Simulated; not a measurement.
Molecular dynamics of BSi2H6O (charge +1) (part 3 of 4)

BSi2H6O, charge +1, SMILES [SiH2+]BO[SiH3]; RKS revPBE/6-31G. It belongs to a series of runs on one base structure; here: dynamics from the start.

Geometry of the input (Å):
```
Si -1.4105  1.4994  0.1783
B  0.5840  1.4414  0.0155
O  0.1281  0.1151  -0.0047
Si 0.7670  -1.6433  -0.1319
H  -2.2855  1.3245  -1.0336
H  -2.0860  1.2148  1.4928
H  1.6782  1.9002  -0.0545
H  -0.0174  -2.1872  -1.2893
H  0.4070  -2.2203  1.2057
H  2.2352  -1.4445  -0.3782
```

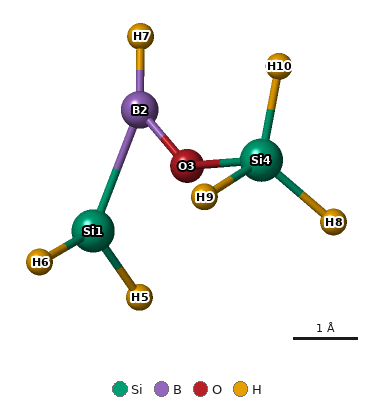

Fig. 1: The geometry at step 498 of the log (ball-and-stick view, seen at a tilt; atoms are numbered from 1 in the order of the input).

**Log, continued**
```
md step   312: t =   156.00 fs  T =    88.1 K  F+E_penalty+E_count = -18561.78934744 eV  E_kin = 0.113835 eV  (13 SCF iters)
md step   313: t =   156.50 fs  T =    83.9 K  F+E_penalty+E_count = -18561.78943355 eV  E_kin = 0.108392 eV  (13 SCF iters)
md step   314: t =   157.00 fs  T =    78.3 K  F+E_penalty+E_count = -18561.78958981 eV  E_kin = 0.101275 eV  (13 SCF iters)
md step   315: t =   157.50 fs  T =    86.5 K  F+E_penalty+E_count = -18561.79107615 eV  E_kin = 0.111788 eV  (13 SCF iters)
md step   316: t =   158.00 fs  T =    99.4 K  F+E_penalty+E_count = -18561.79280379 eV  E_kin = 0.128513 eV  (13 SCF iters)
md step   317: t =   158.50 fs  T =    97.4 K  F+E_penalty+E_count = -18561.79271128 eV  E_kin = 0.125930 eV  (13 SCF iters)
md step   318: t =   159.00 fs  T =   100.0 K  F+E_penalty+E_count = -18561.79021395 eV  E_kin = 0.129301 eV  (13 SCF iters)
md step   319: t =   159.50 fs  T =    87.6 K  F+E_penalty+E_count = -18561.78557415 eV  E_kin = 0.113257 eV  (13 SCF iters)
md step   320: t =   160.00 fs  T =    70.0 K  F+E_penalty+E_count = -18561.78149189 eV  E_kin = 0.090536 eV  (13 SCF iters)
md step   321: t =   160.50 fs  T =    72.8 K  F+E_penalty+E_count = -18561.78040310 eV  E_kin = 0.094082 eV  (13 SCF iters)
md step   322: t =   161.00 fs  T =    78.1 K  F+E_penalty+E_count = -18561.78161903 eV  E_kin = 0.100926 eV  (13 SCF iters)
md step   323: t =   161.50 fs  T =    76.6 K  F+E_penalty+E_count = -18561.78454564 eV  E_kin = 0.098983 eV  (13 SCF iters)
md step   324: t =   162.00 fs  T =    75.9 K  F+E_penalty+E_count = -18561.78894660 eV  E_kin = 0.098060 eV  (13 SCF iters)
md step   325: t =   162.50 fs  T =    77.2 K  F+E_penalty+E_count = -18561.79385089 eV  E_kin = 0.099765 eV  (13 SCF iters)
md step   326: t =   163.00 fs  T =    80.5 K  F+E_penalty+E_count = -18561.79866631 eV  E_kin = 0.104014 eV  (14 SCF iters)
md step   493: t =   246.50 fs  T =   131.9 K  F+E_penalty+E_count = -18561.77029311 eV  E_kin = 0.170543 eV  (14 SCF iters)
md step   494: t =   247.00 fs  T =   137.6 K  F+E_penalty+E_count = -18561.77004683 eV  E_kin = 0.177808 eV  (13 SCF iters)
md step   495: t =   247.50 fs  T =   123.8 K  F+E_penalty+E_count = -18561.76656517 eV  E_kin = 0.160050 eV  (14 SCF iters)
md step   496: t =   248.00 fs  T =   109.9 K  F+E_penalty+E_count = -18561.76158809 eV  E_kin = 0.142077 eV  (14 SCF iters)
md step   497: t =   248.50 fs  T =   105.7 K  F+E_penalty+E_count = -18561.75717116 eV  E_kin = 0.136576 eV  (14 SCF iters)
md step   498: t =   249.00 fs  T =    94.0 K  F+E_penalty+E_count = -18561.75385835 eV  E_kin = 0.121447 eV  (14 SCF iters)
md step   499: t =   249.50 fs  T =    93.6 K  F+E_penalty+E_count = -18561.75296589 eV  E_kin = 0.120932 eV  (14 SCF iters)
these checks for a lower state are left out or cut short: stability, starts, cluster_reference, orbital_swaps, neighbouring_geometries, increment
720 factors; integrals over basis functions are off by at most 2.1e-4 eV
mean field -18561.75515474 eV, -682.1319203271 hartree, gradient 2.4e-6 eV, S^2 0.000000; 0 other end points of the search recorded, 0 dependent functions left out
the calculation of the forces begins
reference -18561.75520504 eV, -682.1319221755 hartree; 23, 23 occupied and 33, 33 virtual orbitals, 720 factors
md step   500: t =   250.00 fs  T =    88.0 K  F+E_penalty+E_count = -18561.75515474 eV  E_kin = 0.113773 eV  (14 SCF iters)
```

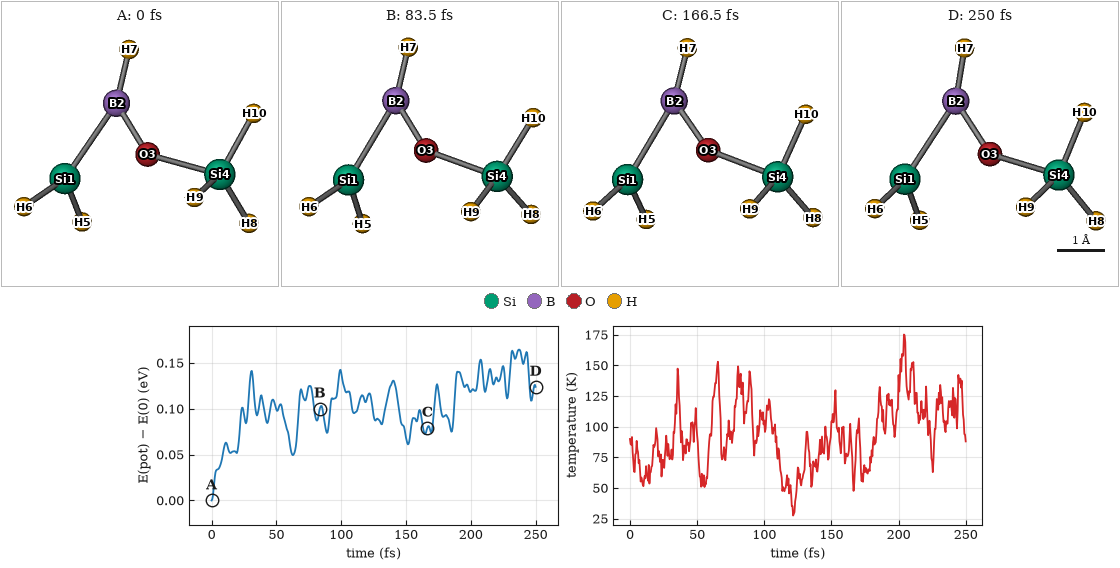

Fig. 2: Frames of the molecular dynamics (ball-and-stick, seen at a tilt) above the curves, on which the letters mark them. The trajectory kept here has 501 frames over 250 fs. The temperature starts at 90 K, ranges from 28 to 175 K and averages 100 K over the second half. The potential energy ends 0.124 eV above its first value. After an unweighted best fit of the last frame on the first, the root-mean-square displacement is 0.18 Å, and H6 has moved furthest (0.30 Å).

```
Total energy: -18561.75520504 eV, -682.1319221755 hartree
Atom 0 at    -1.483987     1.351098     0.264798 Å, force     0.947779     0.101343     0.093311 eV/Å
Atom 1 at     0.545370     1.490443     0.140062 Å, force    -1.257006    -0.520449    -0.085196 eV/Å
Atom 2 at     0.141357     0.168121    -0.133909 Å, force     0.488076    -0.304367     0.218533 eV/Å
Atom 3 at     0.897113    -1.604195    -0.145584 Å, force    -0.503334     0.467285    -0.766294 eV/Å
Atom 4 at    -2.317891     1.244394    -0.944338 Å, force    -0.397596     0.027132    -0.432591 eV/Å
Atom 5 at    -2.025145     0.732441     1.503611 Å, force    -0.264715    -0.045203     0.276087 eV/Å
Atom 6 at     1.583284     1.998522     0.261580 Å, force     0.668539     0.292785     0.001836 eV/Å
Atom 7 at     0.323879    -2.216794    -1.415127 Å, force     0.307821     0.231464     0.197790 eV/Å
Atom 8 at     0.249886    -2.164037     1.047344 Å, force    -0.179411    -0.228301     0.585632 eV/Å
Atom 9 at     2.353524    -1.310611    -0.031374 Å, force     0.189847    -0.021688    -0.089107 eV/Å
Dipole moment:    -0.063287     0.063113     0.064866 e Å
Checks for a lower state left out: stability, starts, cluster_reference, orbital_swaps, neighbouring_geometries, increment
```

**Trajectory as extended XYZ (Å, eV, eV/Å), 45 of the 501 frames kept, from step=0 to step=500**
```
10
Properties=species:S:1:pos:R:3:forces:R:3 step=0 time_fs=0.0 energy=-18561.87908 temperature=90.0
Si   -1.4105    1.4994    0.1783    0.0126   0.0035   0.0009
B     0.5840    1.4414    0.0155   -0.0076   0.0103  -0.0004
O     0.1281    0.1151   -0.0047   -0.0078  -0.0010   0.0011
Si    0.7670   -1.6433   -0.1319    0.0013  -0.0084   0.0001
H    -2.2855    1.3245   -1.0336   -0.0041  -0.0033  -0.0029
H    -2.0860    1.2148    1.4928   -0.0009  -0.0023   0.0027
H     1.6782    1.9002   -0.0545    0.0057  -0.0004  -0.0008
H    -0.0174   -2.1872   -1.2893    0.0041   0.0013   0.0023
H     0.4070   -2.2203    1.2057    0.0001   0.0010  -0.0051
H     2.2352   -1.4445   -0.3782   -0.0033  -0.0008   0.0020
10
Properties=species:S:1:pos:R:3:forces:R:3 step=11 time_fs=5.5 energy=-18561.84438 temperature=81.5
Si   -1.3991    1.4901    0.1694   -0.1395   0.0166   0.6845
B     0.5986    1.4433    0.0168    0.0895   0.3948  -0.2475
O     0.1186    0.1288    0.0018    0.2287  -0.3263  -0.0409
Si    0.7552   -1.6471   -0.1365   -0.5660   0.0330   0.0707
H    -2.3320    1.2662   -0.9698   -0.0850  -0.0028  -0.3032
H    -2.0479    1.1985    1.5175    0.1387   0.0853  -0.2456
H     1.6841    1.9429   -0.1034   -0.2185  -0.2481   0.1029
H    -0.0771   -2.1990   -1.2715    0.1948   0.0982   0.0718
H     0.3477   -2.2081    1.2003    0.1462   0.0141  -0.0545
H     2.2043   -1.4092   -0.3838    0.2111  -0.0646  -0.0381
10
Properties=species:S:1:pos:R:3:forces:R:3 step=23 time_fs=11.5 energy=-18561.81658 temperature=57.9
Si   -1.3912    1.4744    0.1629   -0.2703   0.1235  -0.1837
B     0.6160    1.4374    0.0156   -0.5774   0.3799  -0.1824
O     0.1103    0.1341    0.0061    0.3597  -0.5342  -0.0502
Si    0.7450   -1.6344   -0.1456    0.0509  -0.0160   0.5305
H    -2.3510    1.2205   -1.0058    0.3444   0.1147   0.3185
H    -1.9714    1.2316    1.5265   -0.1283  -0.0251   0.0312
H     1.6890    1.9171   -0.0734    0.2926  -0.0492   0.0173
H    -0.1128   -2.1867   -1.2284    0.0297  -0.0093  -0.3379
H     0.3435   -2.2365    1.1847    0.2020   0.1356  -0.1195
H     2.2269   -1.4031   -0.3801   -0.3034  -0.1199  -0.0238
10
Properties=species:S:1:pos:R:3:forces:R:3 step=34 time_fs=17.0 energy=-18561.82548 temperature=75.6
Si   -1.3855    1.4596    0.1572   -0.0326   0.2398   0.3784
B     0.6090    1.4299    0.0215    0.4372   0.7376  -0.1459
O     0.1108    0.1252    0.0139    0.2442  -0.5198   0.0123
Si    0.7439   -1.6240   -0.1434   -0.2861  -0.5183  -0.0598
H    -2.2982    1.1925   -1.0002   -0.0674   0.0277  -0.0543
H    -1.9329    1.2682    1.5527   -0.1478  -0.0299  -0.1697
H     1.7295    1.8850   -0.0169   -0.4520  -0.2728  -0.0086
H    -0.0953   -2.1546   -1.3012    0.2874   0.1619   0.2632
H     0.3949   -2.2687    1.1837    0.0716   0.1742  -0.1908
H     2.2120   -1.4207   -0.3979   -0.0546  -0.0002  -0.0246
10
Properties=species:S:1:pos:R:3:forces:R:3 step=45 time_fs=22.5 energy=-18561.78725 temperature=71.2
Si   -1.3826    1.4489    0.1554    0.2513   0.2460   0.2608
B     0.5989    1.4309    0.0324   -0.0638  -0.0191  -0.2171
O     0.1160    0.1096    0.0243   -0.0133   0.0459   0.2179
Si    0.7492   -1.6202   -0.1389    0.2494  -0.0905   0.6565
H    -2.2337    1.1690   -1.0253   -0.2928   0.0062  -0.2269
H    -1.9406    1.3120    1.5336   -0.2862  -0.0952   0.0870
H     1.7116    1.8045   -0.0336    0.2941   0.2188   0.0066
H     0.0006   -2.0487   -1.3078   -0.5426  -0.4359  -0.6433
H     0.4589   -2.2811    1.1824   -0.0793   0.0604  -0.1162
H     2.1817   -1.3974   -0.4185    0.4834   0.0634  -0.0252
10
Properties=species:S:1:pos:R:3:forces:R:3 step=57 time_fs=28.5 energy=-18561.76941 temperature=85.9
Si   -1.3761    1.4467    0.1558   -0.6761   0.1340  -0.1789
B     0.5918    1.4291    0.0215    0.7330   0.3177  -0.1226
O     0.1209    0.1114    0.0331   -0.1721  -0.2717   0.1665
Si    0.7625   -1.6259   -0.1383    0.4249   0.0795  -0.9002
H    -2.2314    1.1722   -1.0857    0.1863   0.1346   0.4402
H    -2.0209    1.3146    1.5200   -0.0306  -0.0706  -0.2138
H     1.7242    1.8064   -0.0466   -0.2029   0.0791   0.0064
H     0.0097   -2.0419   -1.4218    0.2174  -0.0755   0.7665
H     0.5217   -2.2259    1.2113   -0.2084  -0.1587  -0.0610
H     2.2286   -1.3261   -0.4217   -0.2715  -0.1684   0.0968
10
Properties=species:S:1:pos:R:3:forces:R:3 step=68 time_fs=34.0 energy=-18561.78095 temperature=118.2
Si   -1.3757    1.4408    0.1632   -0.8707   0.2394   0.2109
B     0.5869    1.4251    0.0046   -0.0447   0.4084   0.2281
O     0.1237    0.1162    0.0544   -0.2181  -0.8219  -0.0697
Si    0.7691   -1.6294   -0.1445   -0.0758  -0.0179  -0.0945
H    -2.2048    1.1723   -1.0684   -0.0039   0.0374   0.0855
H    -2.1172    1.2881    1.4927    0.2519  -0.0172  -0.3501
H     1.6710    1.8404   -0.0263    0.6708   0.2931  -0.1315
H     0.0751   -2.1006   -1.4062   -0.0668  -0.0421   0.3730
H     0.5098   -2.2490    1.2030   -0.1670  -0.0619  -0.2007
H     2.1884   -1.3042   -0.3874    0.5243  -0.0172  -0.0511
10
Properties=species:S:1:pos:R:3:forces:R:3 step=80 time_fs=40.0 energy=-18561.77532 temperature=78.5
Si   -1.3789    1.4345    0.1779   -0.3392   0.1678  -0.1050
B     0.5814    1.4409    0.0098    0.7291   0.2510   0.3139
O     0.1227    0.1088    0.0789    0.1242  -0.2242  -0.2282
Si    0.7708   -1.6361   -0.1550    0.9340   0.2094   0.7232
H    -2.1979    1.1102   -1.0072   -0.2815   0.0170  -0.4693
H    -2.1222    1.2174    1.4356   -0.1221  -0.0077   0.5159
H     1.6853    1.9216   -0.0122   -0.3357  -0.2369  -0.1328
H     0.1335   -2.1486   -1.3703   -0.4807  -0.1547  -0.5055
H     0.4323   -2.3430    1.1421    0.0117   0.1669  -0.2414
H     2.2348   -1.2913   -0.3756   -0.2398  -0.1887   0.1292
10
Properties=species:S:1:pos:R:3:forces:R:3 step=91 time_fs=45.5 energy=-18561.77731 temperature=103.1
Si   -1.3793    1.4303    0.1920   -0.7018  -0.1437  -0.5264
B     0.6008    1.4454    0.0258   -0.5913  -0.4066   0.1386
O     0.1171    0.1043    0.0879    0.4775   0.2526  -0.1711
Si    0.7780   -1.6343   -0.1616   -0.3416  -0.3557  -0.2268
H    -2.2296    1.0412   -1.0125    0.1920   0.2786   0.1580
H    -2.1342    1.1997    1.4556   -0.0038   0.0402   0.3412
H     1.6564    1.9490   -0.0727    0.4127  -0.0257  -0.0564
H     0.1005   -2.1771   -1.4291    0.2190   0.3487   0.4238
H     0.3585   -2.3759    1.0809    0.0544   0.1275  -0.0430
H     2.2170   -1.2790   -0.2872    0.2830  -0.1158  -0.0380
10
Properties=species:S:1:pos:R:3:forces:R:3 step=102 time_fs=51.0 energy=-18561.78109 temperature=75.2
Si   -1.3817    1.4185    0.1965   -0.1594   0.0957   0.4508
B     0.6279    1.4454    0.0428   -0.6186  -0.0676  -0.2225
O     0.1212    0.1079    0.0941    0.7542   0.2072  -0.1185
Si    0.7806   -1.6406   -0.1770   -0.1055   0.0316   0.3241
H    -2.2308    1.0438   -0.9752   -0.1077   0.1078  -0.1908
H    -2.0831    1.2304    1.5316    0.1403   0.0321  -0.1870
H     1.6795    1.9945   -0.1452   -0.1229  -0.4298   0.1578
H     0.0995   -2.0956   -1.4307    0.0580   0.0882  -0.1283
H     0.3104   -2.3969    1.0321    0.0311   0.0660   0.0315
H     2.2390   -1.3144   -0.2129    0.1305  -0.1311  -0.1172
10
Properties=species:S:1:pos:R:3:forces:R:3 step=114 time_fs=57.0 energy=-18561.79507 temperature=58.8
Si   -1.3907    1.4144    0.2009    0.5322   0.2800   0.1531
B     0.6301    1.4452    0.0515   -1.2804  -0.2197  -0.2529
O     0.1368    0.1144    0.0889    0.5801   0.0041   0.0149
Si    0.7812   -1.6382   -0.1801    0.2791   0.2728  -0.0541
H    -2.2208    1.0885   -0.9913   -0.2150   0.0195  -0.1876
H    -2.0162    1.2383    1.5433   -0.1926  -0.0875   0.1574
H     1.6606    1.9544   -0.1708    0.5480  -0.0077   0.0909
H     0.0589   -2.0156   -1.4380    0.1126  -0.0151  -0.1032
H     0.2944   -2.3827    1.0102   -0.0401  -0.0902   0.2550
H     2.2774   -1.3717   -0.2386   -0.3238  -0.1562  -0.0735
10
Properties=species:S:1:pos:R:3:forces:R:3 step=125 time_fs=62.5 energy=-18561.82958 temperature=124.3
Si   -1.3931    1.4159    0.2145    0.1289   0.1665  -0.3203
B     0.6145    1.4400    0.0474    0.0100   0.2173  -0.2305
O     0.1546    0.1104    0.0893    0.0969   0.1520   0.0216
Si    0.7676   -1.6209   -0.1813   -0.1653  -0.1938   0.2813
H    -2.2458    1.1570   -1.0253    0.1414   0.0643   0.3511
H    -2.0155    1.2018    1.5584   -0.1546  -0.0677   0.0642
H     1.7130    1.8922   -0.1433   -0.3027  -0.1332   0.1649
H     0.0228   -1.9385   -1.4353    0.0746  -0.1564  -0.1812
H     0.2433   -2.3411    1.0341    0.1114   0.0177  -0.0863
H     2.2504   -1.4255   -0.2554    0.0593  -0.0669  -0.0649
10
Properties=species:S:1:pos:R:3:forces:R:3 step=136 time_fs=68.0 energy=-18561.76519 temperature=77.8
Si   -1.3948    1.4126    0.2173   -0.5739   0.0761   0.7238
B     0.5804    1.4402    0.0353    0.3293   0.1679   0.1457
O     0.1810    0.1101    0.0902   -0.6844  -0.0899  -0.1469
Si    0.7428   -1.6084   -0.1834    0.1535  -0.7224   0.1630
H    -2.2885    1.2279   -0.9931    0.1048  -0.0625   0.1635
H    -2.0366    1.1461    1.6126    0.2972   0.1327  -0.7881
H     1.6938    1.7995   -0.0557    0.2988   0.4711  -0.0809
H     0.0256   -1.9349   -1.4841    0.1844  -0.0470   0.3002
H     0.2204   -2.2999    1.0773    0.1627   0.1254  -0.4634
H     2.2529   -1.4777   -0.2701   -0.2723  -0.0515  -0.0168
10
Properties=species:S:1:pos:R:3:forces:R:3 step=148 time_fs=74.0 energy=-18561.76053 temperature=96.8
Si   -1.3948    1.4028    0.2123   -0.0257   0.4045   0.3299
B     0.5681    1.4564    0.0222    0.9757   0.3390   0.0626
O     0.1876    0.1190    0.0817   -0.7930  -0.1351  -0.2904
Si    0.7230   -1.6041   -0.1844    0.6206  -0.3260  -0.3312
H    -2.3454    1.2864   -0.9184   -0.1410  -0.1701  -0.4016
H    -1.9879    1.1136    1.5443   -0.1113  -0.0452   0.2709
H     1.6975    1.8294   -0.0772   -0.2021   0.3017  -0.0370
H     0.1080   -1.9676   -1.4971   -0.1882  -0.0521  -0.0267
H     0.2096   -2.2450    1.0331   -0.2655  -0.3627   0.3862
H     2.2136   -1.5178   -0.2654    0.1305   0.0459   0.0375
10
Properties=species:S:1:pos:R:3:forces:R:3 step=159 time_fs=79.5 energy=-18561.78376 temperature=122.7
Si   -1.4004    1.3876    0.2123   -0.3084   0.4878  -0.2779
B     0.5764    1.4773    0.0030    0.0092   0.2029   0.0943
O     0.1862    0.1310    0.0658   -0.3671  -0.0316  -0.3484
Si    0.7060   -1.6075   -0.1858    0.5923  -0.4758  -0.5228
H    -2.3816    1.2968   -0.9542    0.3334  -0.1546   0.1974
H    -1.9835    1.0667    1.5402   -0.1357  -0.0681   0.2841
H     1.6458    1.9587   -0.1320    0.1806   0.0963  -0.0309
H     0.1232   -2.0021   -1.5236   -0.1740   0.0800   0.2447
H     0.1770   -2.2501    1.0366   -0.2018  -0.2251   0.2282
H     2.2009   -1.5535   -0.2908    0.0715   0.0883   0.1313
10
Properties=species:S:1:pos:R:3:forces:R:3 step=170 time_fs=85.0 energy=-18561.77619 temperature=102.7
Si   -1.4097    1.3731    0.2113   -0.2999   0.2122   0.6462
B     0.5841    1.5038   -0.0052   -0.0534   0.1443  -0.1012
O     0.1838    0.1447    0.0450    0.1147   0.0936  -0.2593
Si    0.6961   -1.6236   -0.1918    0.3338  -0.4801  -0.2637
H    -2.3480    1.2705   -0.9835    0.1910  -0.1494   0.2174
H    -1.9800    0.9776    1.5938    0.1483   0.2134  -0.6487
H     1.6308    2.0617   -0.2142   -0.2502  -0.3248   0.1561
H     0.0623   -1.9626   -1.5333    0.0276   0.0646   0.3421
H     0.0822   -2.3064    1.0180    0.1499   0.1588  -0.2543
H     2.2172   -1.6021   -0.2863   -0.3617   0.0676   0.1652
10
Properties=species:S:1:pos:R:3:forces:R:3 step=182 time_fs=91.0 energy=-18561.78746 temperature=110.4
Si   -1.4227    1.3624    0.2118    0.4669   0.3709  -0.0719
B     0.5722    1.5280   -0.0200   -0.5561  -0.2463  -0.0001
O     0.1878    0.1687    0.0265    0.2398  -0.2880  -0.2005
Si    0.6915   -1.6454   -0.2064   -0.0649   0.4514  -0.3060
H    -2.3244    1.1842   -0.9619   -0.1402  -0.0971  -0.2085
H    -1.9539    0.9104    1.5107   -0.2989  -0.0286   0.4720
H     1.5949    2.0745   -0.2343    0.2690   0.0263   0.0560
H    -0.0217   -1.9134   -1.4953    0.0994  -0.0767  -0.1264
H     0.0367   -2.3082    0.9404   -0.1036  -0.1339   0.4031
H     2.1860   -1.6295   -0.2240    0.0885   0.0222  -0.0175
10
Properties=species:S:1:pos:R:3:forces:R:3 step=193 time_fs=96.5 energy=-18561.76532 temperature=102.3
Si   -1.4388    1.3602    0.2134   -0.0405  -0.0141   0.3561
B     0.5526    1.5333   -0.0316   -0.0049  -0.0548  -0.1388
O     0.2008    0.1778    0.0113   -0.0833  -0.6039  -0.0578
Si    0.6882   -1.6597   -0.2161   -0.7878   0.6771  -0.0407
H    -2.3551    1.0989   -0.9621    0.0842   0.0064   0.0887
H    -1.9755    0.9134    1.5681    0.0257   0.2016  -0.2896
H     1.5987    2.0553   -0.2527   -0.0289   0.0571   0.1146
H    -0.0475   -1.8726   -1.5051    0.2521  -0.1475  -0.1499
H    -0.0201   -2.3171    0.9175   -0.0026  -0.0547   0.2362
H     2.1537   -1.6131   -0.1386    0.5858  -0.0673  -0.1187
```

The revPBE/6-31G dynamics run behind this (10 atoms in its input) took 12 min of wall time on one thread of Arm Neoverse V2. The command was `dft run input.yaml --threads 1 --pin off --max-ram 2048MiB --backend cpu --events-out ev --progress --plain --runs-dir out`. The host was shared, and the program was a development build.
